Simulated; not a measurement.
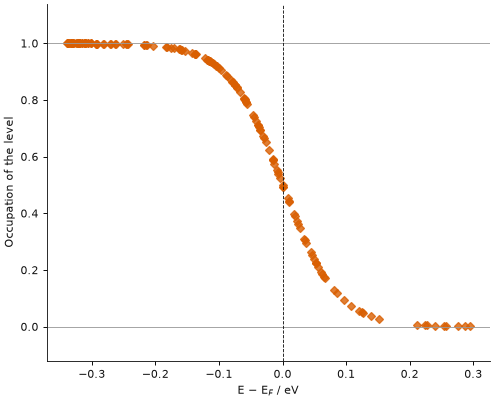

Occupations of the one-electron levels of the k mesh against their energy, from a run on SmPb$_{3}$, space group P1 (No. 1), 4 atoms in the cell, with the program.

Question: Which smearing scheme was used (Fermi-Dirac, Gaussian, Methfessel-Paxton or cold), and about what width?

Answer: Fermi-Dirac smearing with a width of 0.043 eV. The occupations stay between 0 and 1 and have long exponential tails; the slope at the Fermi level is 1/(4 × width).

Run time: the run behind this took 41 s (wall time) on one thread of Intel Xeon 6975P-C (Granite Rapids). Shared host; development build.
